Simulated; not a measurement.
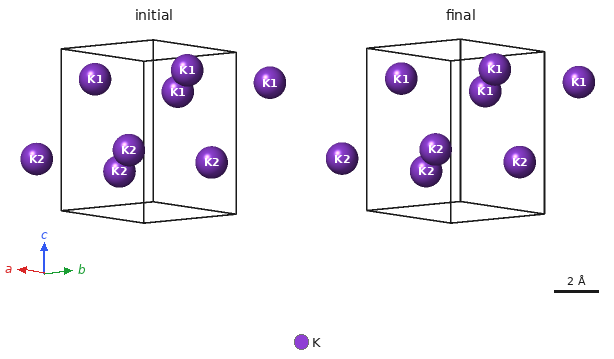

The structure of crystalline K (built on the hcp type) before (left) and after (right) a relaxation, at one scale.

Style: ball-and-stick. Shown: the cell of the calculation, repeated 2 × 2 × 1 with one cell outlined, from a free direction.

Theory: DFT PBE, scalar-relativistic, plane waves, PAW.

Input file:
```yaml
crystal:
  lattice:
    - [4.6590760777, 0.0, 0.0]
    - [-2.3295380388, 4.0348782414, 0.0]
    - [0.0, 0.0, 7.6098242602]
  atoms:
    - { symbol: K, position: [0.3333333333, 0.6666666667, 0.75] }
    - { symbol: K, position: [0.6666666667, 0.3333333333, 0.25] }
basis:
  ecutwfc: 600
  ecutrho_ratio: 5
kpoints:
  mp_grid: { grid: [10, 10, 6] }
hamiltonian:
  xc: pbe
scf:
  occupations: { method: gaussian, width: 0.05 }
output:
  forces: true
  stress: true
  eigenvalues: true
relax:
  f_tol: 0.01
  max_steps: 60
  cell: { stress_tol: 0.15 }
```

Q: Summarise the run.

A: Over 2 accepted moves (3 points after the start) the energy falls by 2.4 meV per cell of the calculation. All forces vanish by symmetry, so only the cell relaxes. The pressure goes from 0.13 to 0.00 GPa. The SCF was repeated once at an unchanged geometry on a basis and grid sized afresh for the cell, which shifted the energy by less than 0.05 meV per cell of the calculation at most. No atom moves by more than 0.005 Å relative to the cell. Cell: a = b 4.659 → 4.733 Å (+1.6 %), c 7.610 → 7.629 Å (+0.3 %). Volume +3.4 %. The space group stays P6_3/mmc (No. 194). The run took roughly 50 core-seconds on a shared host.
